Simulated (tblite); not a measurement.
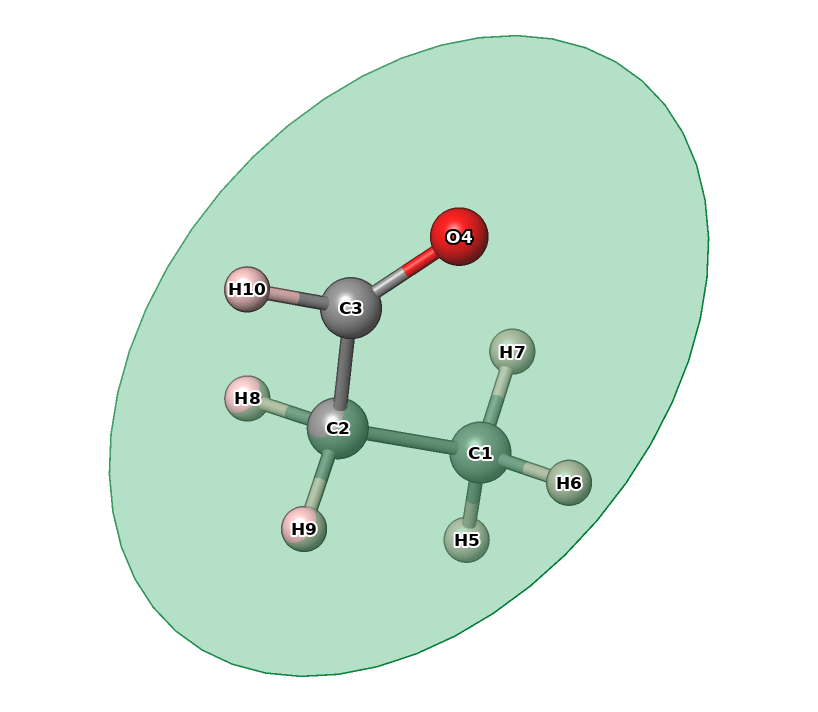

A disc through the centre of mass is drawn in. Distant atoms are faded towards the background colour. The geometry was computed by an optimisation with GFN2-xTB. A GFN2-xTB frequency run at this geometry shows a minimum.

Q: Is the plane of the disc a mirror plane of the structure?

A: No. The point group is Cs, with 1 mirror plane, and this plane isn't one of its mirror planes.
